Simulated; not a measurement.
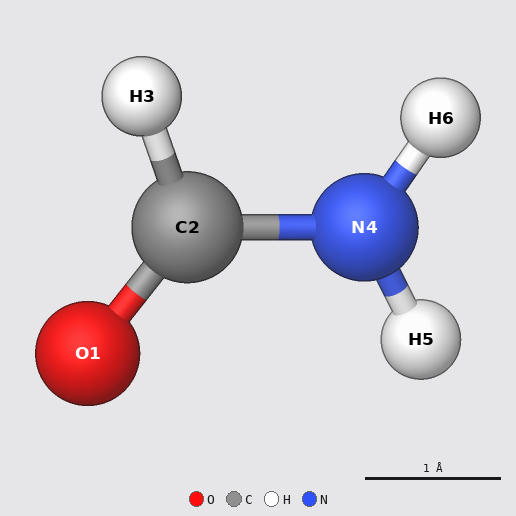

Atoms carry their numbers in the input. Computed geometry: PBE0-D4/def2-TZVP optimisation.

What are the angles O1–C2–H3, O1–C2–N4, H3–C2–N4, C2–N4–H5, C2–N4–H6, H5–N4–H6?

| angle | degrees |
| --- | --- |
| O1–C2–H3 | 122.7 |
| O1–C2–N4 | 125.0 |
| H3–C2–N4 | 112.3 |
| C2–N4–H5 | 119.3 |
| C2–N4–H6 | 121.3 |
| H5–N4–H6 | 119.4 |

Timing: the PBE0-D4/def2-TZVP relaxation behind this (6 atoms in its input) took 4.4 s (wall time) on 2 threads of Intel Xeon 6975P-C. The host was shared with other jobs. The program was a development build.
